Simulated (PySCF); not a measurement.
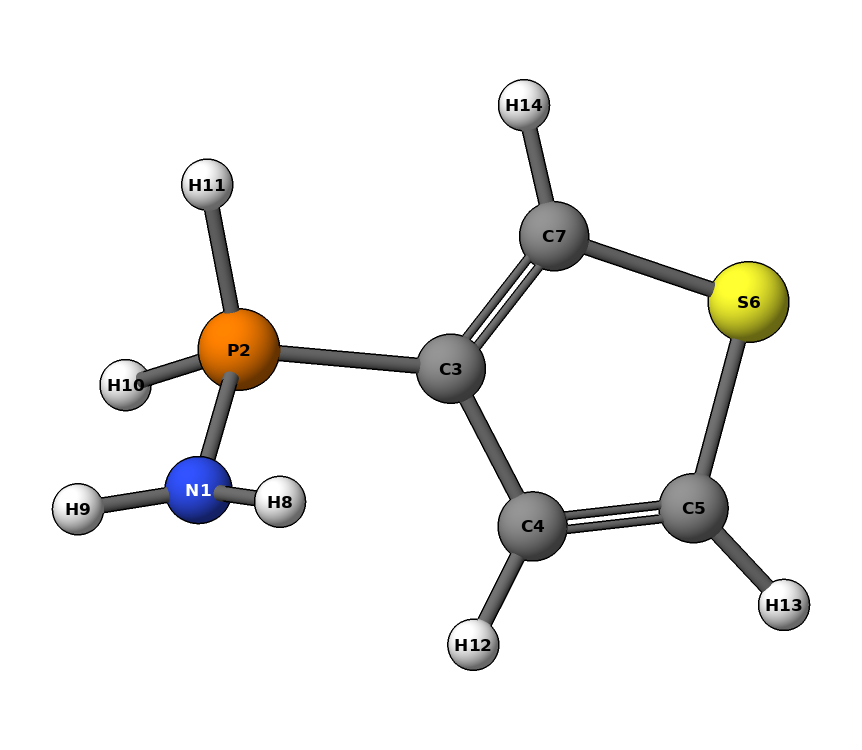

The questions are on isotropic NMR shieldings of the H atoms. State: charge +1, singlet. The geometry was computed by an optimisation with GFN2-xTB. No frequency run is at hand to confirm it as a minimum. Method: GIAO PBE0/pcSseg-1 NMR shielding, non-relativistic, gas phase (PySCF 2.14.0).

Which H atom is the most shielded (lowest chemical shift)?

H8 (29.24 ppm).

Which H atom is the least shielded (highest chemical shift)?

H14 (23.31 ppm).

How wide is the range of H shifts?

5.93 ppm.

Give the isotropic NMR shieldings of the H atoms atom by atom.

| atom | σ (ppm) |
| --- | --- |
| H8 | 29.24 |
| H9 | 29.05 |
| H10 | 24.03 |
| H11 | 24.00 |
| H12 | 23.76 |
| H13 | 23.43 |
| H14 | 23.31 |

The geometry is semi-empirical. Around P such bond lengths and angles can be off by a tenth of an ångström or more and by several degrees, and values that hang on the shape move with them.

The PBE0/pcSseg-1 NMR shielding run behind this (14 atoms in its input) took 17 s of wall time on one thread of Arm Neoverse V2, with a peak memory of 0.75 GiB. The host was shared with other jobs, which can slow a run.
